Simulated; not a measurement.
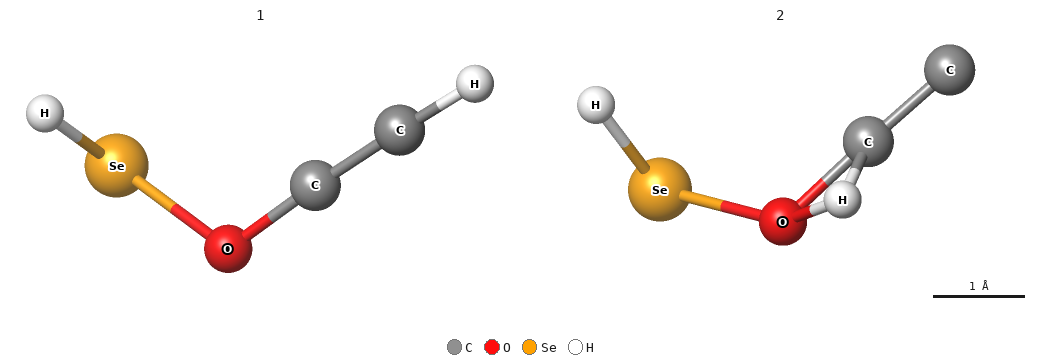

Two geometries of C2H2OSe, drawn at one scale. One is the start of a relaxation, the other its converged end. The picture is a ball-and-stick view, seen at a tilt.

All numbers below come from an electronic-structure code, RKS PBE-D4/def2-SVP. Set-up: force threshold 0.03 eV/Å; at most 250 steps.

Which of the two is the end point?

Structure 1 is the relaxed one. The atom that moves furthest after the best rigid fit is an H atom (2.12 Å). Largest moves by element: H 2.12 Å, C 0.88 Å, O 0.60 Å, Se 0.50 Å. Some distances before and after: H–O 1.121 → 3.594 Å, C–H 1.060 → 2.306 Å, C–H 1.971 → 1.079 Å, O–Se 1.846 → 1.937 Å. New bonds form: C–H (1.97 → 1.08 Å). Bonds break: C–H (1.06 → 2.31 Å), H–O (1.12 → 3.59 Å). Over 19 geometry steps the energy falls by 138.1 kcal/mol. The largest force component goes from 7.6 to 0.015 eV/Å. Cost: 25 s on 2 threads of Arm Neoverse V1, with other jobs on the host.
